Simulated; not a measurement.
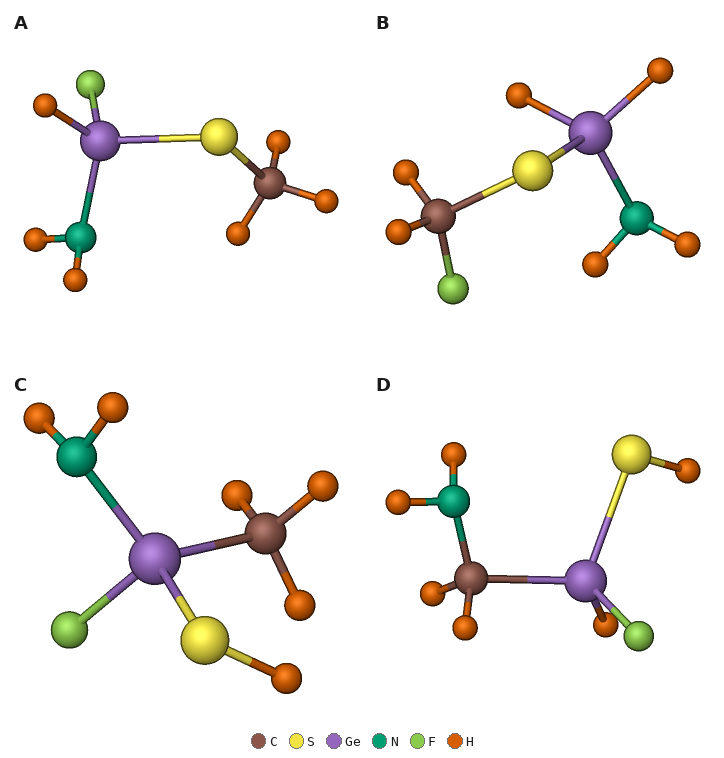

Simulated data, not a measurement (program: the program).

Match each picture to its SMILES.
(1) C[S][Ge@H]([NH2])[F]
(2) [NH2][GeH2][S]CF
(3) [CH3][Ge@@]([NH2])([F])[SH]
(4) N[CH2][Ge@H]([F])[SH]

Answer. A is (1), B is (2), C is (3), D is (4).

Time and hardware: 4 timed runs behind this took 17 to 35 s of wall time each, on 2 threads of AMD EPYC 7R13, plus one NVIDIA H100 GPU for 3 of the runs. Shared hosts and GPUs; development build.
